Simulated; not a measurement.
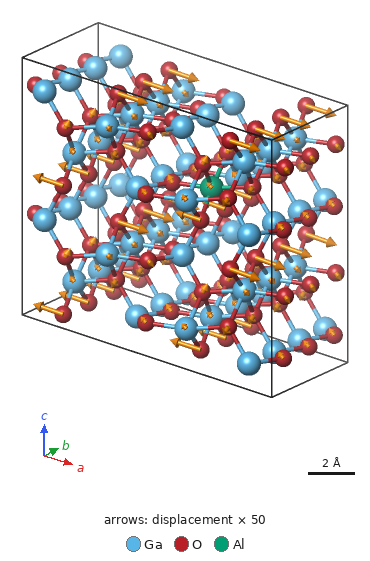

A relaxation of a defect cell of composition Ga47O72Al. The starting structure is drawn; orange arrows show the displacements, 50 times their true length.

The picture is a ball-and-stick view of the cell of the calculation, seen slightly off an axis.

All numbers below come from an electronic-structure code, DFT, HSE06, PAW, plane waves. (plane-wave cutoff 420 eV; k-point mesh 1 × 1 × 1; mesh shifted by (0.25, 0.25, 0.25); no spin polarisation; atoms relaxed in a fixed cell; force threshold 0.03 eV/Å; at most 80 steps)

Question: Which element moves most?

Answer: Oxygen: up to 0.031 Å, against 0.007 Å for gallium.

Question: What happened in the run?

Answer: After 2 geometry steps the energy has fallen by 63.4 meV per cell of the calculation. Largest force component: 0.16 eV/Å at the start, 0.029 eV/Å at the end. The largest moves, 0.031 Å, are those of O atoms. Largest moves by element: O 0.031 Å, Ga 0.007 Å, Al 0.007 Å. The cell stays as it was. Near-neighbour distances that change, for instance: Ga–O 1.839 → 1.834 Å, Ga–O 2.091 → 2.096 Å, Ga–O 1.874 → 1.870 Å.

Run time: the HSE06 relaxation behind this (120 atoms in its input) took 67 s on one NVIDIA GB200 GPU, with 8 threads of Arm Neoverse V2. Command: `dft run in.yaml --threads 8 --pin off --max-ram 118750MiB --runs-dir r --events-out ev --progress --plain --backend cuda --devices 0, --max-vram 170GiB`. The host was shared, so the time is rough. The program was a development build.
